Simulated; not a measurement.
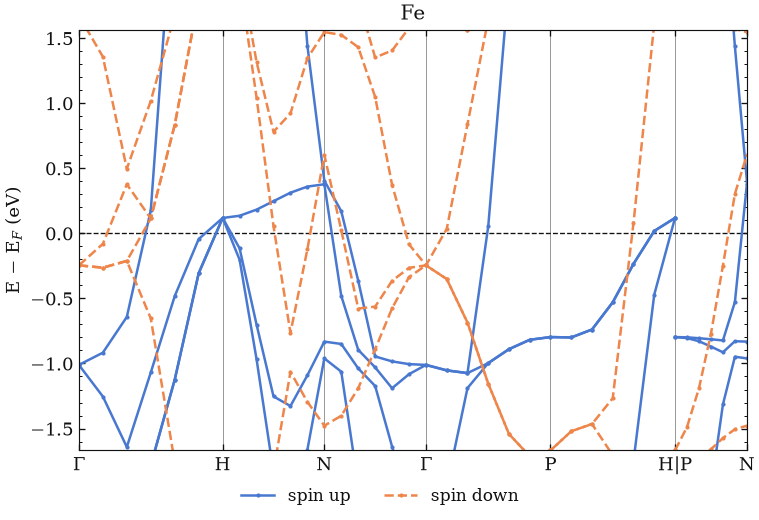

Band structure. Energies are counted from the Fermi level. The path has few k points, so lines between them are rough.

**Which Bravais lattice do the labels of the path belong to?**

A body-centred cubic lattice: the path Γ–H–N–Γ–P–H|P–N runs through the special points of its Brillouin zone.

The input:

```
crystal:
  lattice:
    - [-1.4350019627, 1.4350019627, 1.4350019627]
    - [1.4350019627, -1.4350019627, 1.4350019627]
    - [1.4350019627, 1.4350019627, -1.4350019627]
  atoms:
    - { symbol: Fe, position: [0.0, 0.0, 0.0], spin: 2.54 }
basis:
  ecutwfc: 420
  ecutrho_ratio: 4
kpoints:
  mp_grid: { grid: [14, 14, 14] }
  band_path:
    path:
      - [[0.0, 0.0, 0.0], [0.5, -0.5, 0.5], [0.0, 0.0, 0.5], [0.0, 0.0, 0.0], [0.25, 0.25, 0.25], [0.5, -0.5, 0.5]]
      - [[0.25, 0.25, 0.25], [0.0, 0.0, 0.5]]
    npoints: 6
hamiltonian:
  xc: pbesol
scf:
  occupations: { method: gaussian, width: 0.05 }
  lower_state_search: "off"
output:
  forces: true
  stress: true
  eigenvalues: true
  populations: true
  eigenstates:
    nscf_kmesh: { grid: [14, 14, 14] }
    top_band: c20
    exchange_couplings: { magnetic: [{ site: 0 }] }
    magnetocrystalline_anisotropy: {}
magnetization:
  spin_polarized: true
checkpoint:
  read: start.run
  write: ck
  compress: false
  write_wavefunctions: false
  write_every: 100000
```

Launched with:
```bash
dft run input.yaml --threads 4 --pin off --max-ram 9216MiB --backend cpu --events-out ev --progress --plain --runs-dir out
```

**Is there a gap at the Fermi level?**

A metal: bands cross the Fermi level along this path.

The cell is at −16 GPa in this functional.

Timing: the PBEsol single point behind this took 81 s (wall time) on 4 threads of Intel Xeon at 2.5 GHz (Skylake/Cascade Lake), with a peak memory of 0.82 GiB. The host was shared with other jobs. The program was a development build.
